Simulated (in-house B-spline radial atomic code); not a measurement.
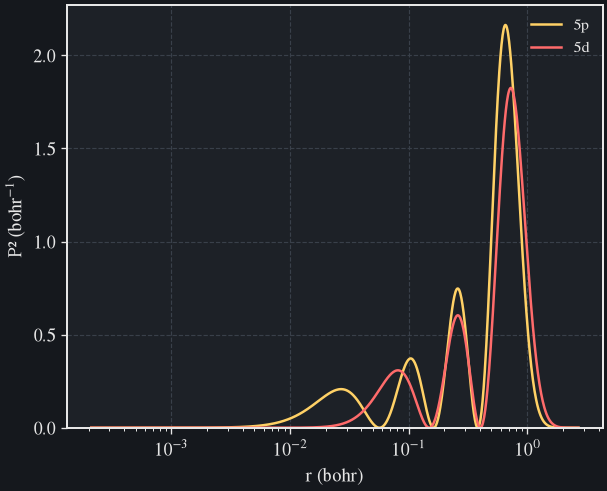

System: the americium ion Am¹⁷⁺, configuration [Xe] 4f14 5d10. Computed with an in-house B-spline radial code: scalar-relativistic (spin-free one-electron X2C) PBE, spin-polarised, spherical fractional occupations, Fermi nucleus, basis-set limit. Radial functions and radii carry no picture-change correction.

```
Z = 95
electrons = 78.0
configuration = [Xe] 4f14 5d10
hamiltonian = x2c
method = pbe,pbe
spin_polarised = True
nucleus = fermi
rms_radius = 5.9048
mass_number = 243
atomic_mass = 243.061379889
speed_of_light = 137.035999084
```

The plot shows the radial probability densities P² of 5d and 5p.

### What does the plot show?

5p: outer maximum at 0.656 bohr, ⟨r⟩ = 0.686 bohr, 3 nodes, eigenvalue −545.5 eV; 5d: outer maximum at 0.729 bohr, ⟨r⟩ = 0.774 bohr, 2 nodes, eigenvalue −415.4 eV.

Time and hardware: the run behind this needed 0.26 s on one thread (processor not recorded).
